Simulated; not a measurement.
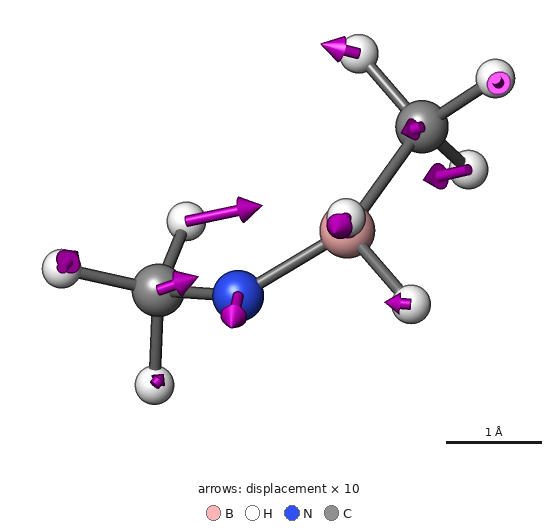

This is a constrained relaxation of C₂H₈BN. The starting structure is drawn; purple arrows show the displacements, 10 times their true length. The two geometries are superimposed by the best rigid fit.

A ball-and-stick model, seen from a free direction.

The reaction that was planned forms H2–H5 and breaks B1–H2, N3–H5 (atoms numbered from 1 in input order).

All numbers below come from RKS PBE0-D4/def2-SVP. Set-up: held fixed: the distance between atoms 2 (H) and 5 (H), the distance between atoms 1 (B) and 2 (H), the distance between atoms 3 (N) and 5 (H), counting from 1; force threshold 0.04 eV/Å; at most 150 steps.

**What happened in the run?**

After 4 geometry steps the energy has fallen by 2.57 kcal/mol. The largest force component left free by the constraints goes from 1.9 to 0.027 eV/Å. An H atom moves most after the best rigid fit: 0.086 Å. By element the largest moves are H 0.086 Å, N 0.065 Å, C 0.048 Å, B 0.025 Å. Some distances before and after: B–H 1.235 → 1.306 Å, B–C 1.611 → 1.586 Å, B–N 1.362 → 1.379 Å, C–H 1.089 → 1.103 Å. Bond angles that change, for instance: B–N–C 129.1° → 122.2°, N–B–H 103.4° → 98.8°, H–B–N 104.2° → 100.1°.

The PBE0-D4/def2-SVP run behind this (12 atoms in its input) took 7.5 s on 4 threads of Arm Neoverse V1. The command was `dft run in.yaml --threads 4 --pin off --events-out ev --progress --plain --max-ram 9574MiB`. The host was shared with other jobs. The program was a development build.
